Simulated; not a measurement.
**CH3FGaN: density, localisation and related maps**

Input

```
crystal:
  periodic: [false, false, false]
  atoms:
    - {symbol: C, position_ang: [-0.212894, -0.804574, 0.286208]}
    - {symbol: F, position_ang: [-0.289214, 1.201602, -1.647033]}
    - {symbol: Ga, position_ang: [0.513046, 1.215870, -0.049154]}
    - {symbol: N, position_ang: [-0.690243, -1.866399, 0.270619]}
    - {symbol: H, position_ang: [-1.114610, -2.779346, 0.229374]}
    - {symbol: H, position_ang: [-0.266145, 2.030319, 1.034351]}
    - {symbol: H, position_ang: [2.060062, 1.002509, -0.124365]}
basis:
  gaussian:
    orbitals: def2-TZVPD
hamiltonian:
  xc: {name: PBE0}
output: {forces: true, orbitals: {seedname: orbitals}}
```

Run with:

```sh
dft run input.yaml --threads 2 --pin off --max-ram 4350MiB --events-out events.jsonl --progress --plain --runs-dir runs
```

Geometry: r2SCAN-D4/def2-SVP.

The calculation used an electronic-structure code, isolated molecule in a Gaussian basis; Kohn-Sham density functional theory, functional PBE0.

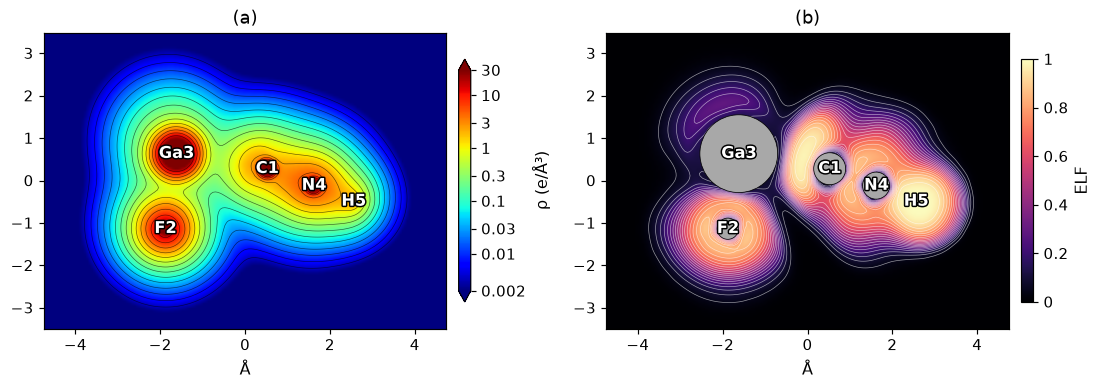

Figure 1. (a) total electron density; (b) electron localisation function on the plane of atoms Ga3, C1 and N4. Grey discs cover the atomic cores in the ELF map.

Interpret the plot.

Answer.
- Atoms in the plane: C, F, Ga, N and H.
- C–N (1.16 Å): ρ at the midpoint is about 3.5 e/Å³; the ELF peaks at about 0.85 between the atoms: a multiple bond.
- Ga–F (1.79 Å): the density is about 0.81 e/Å³ at the midpoint; the ELF peaks at about 0.85 in the valence shell of F, 0.6 Å from its nucleus, and is about 0.20 at the midpoint.
- C–Ga (2.17 Å): ρ at the midpoint is about 0.45 e/Å³; the ELF peaks at about 1 in the valence shell of C, 0.7 Å from its nucleus, and is about 0.40 at the midpoint.
- N–H (1.01 Å): ρ at the midpoint is about 3 e/Å³; the ELF climbs to about 1 towards the hydrogen, as it does in any bond to H: a covalent bond by its length.
- The ELF also peaks beside F2, away from the bonds: lone-pair regions.

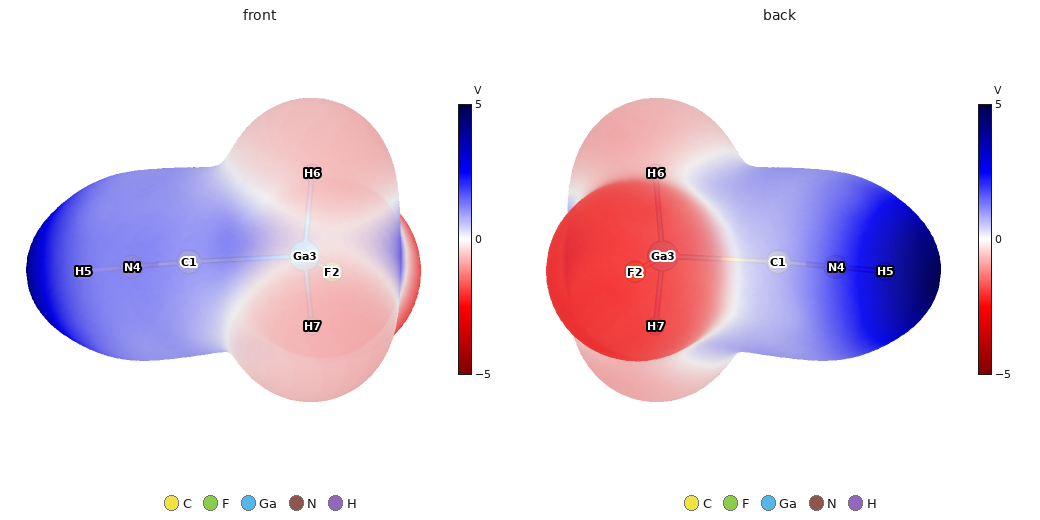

Figure 2. The electrostatic potential painted on the density surface at 0.002 e/bohr³, seen from the front and from behind; red is negative and blue positive.

Describe the electrostatic potential map.

Answer. The most negative region (about −2.1 V, or −48 kcal/mol for a unit charge) lies over F2, the most positive (about +4.8 V, or +111 kcal/mol for a unit charge) over H5.

What dipole moment does the calculation give?

Answer. Its dipole moment is 6.41 D.

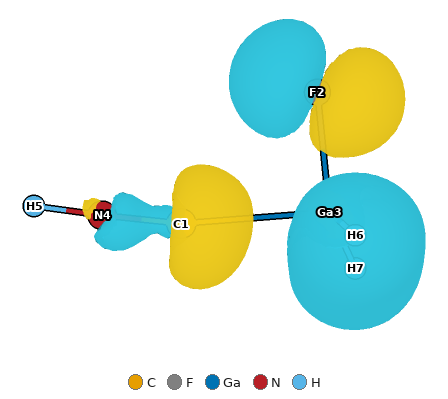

Figure 3. The HOMO−1 at ±0.1 Å⁻³ᐟ² (yellow and cyan are the two phases), seen from one side.

What is the character of this orbital?

Answer. It lies mainly on F2 (about 45 %), Ga3 (about 25 %), H7 (about 10 %), H6 (about 10 %) and C1 (about 10 %). Its energy is −9.16 eV.

Cost: the run behind this (7 atoms in its input) took 25 s of wall time on 2 threads of AMD EPYC (Zen 3). The host was shared with other jobs. The program was a development build.
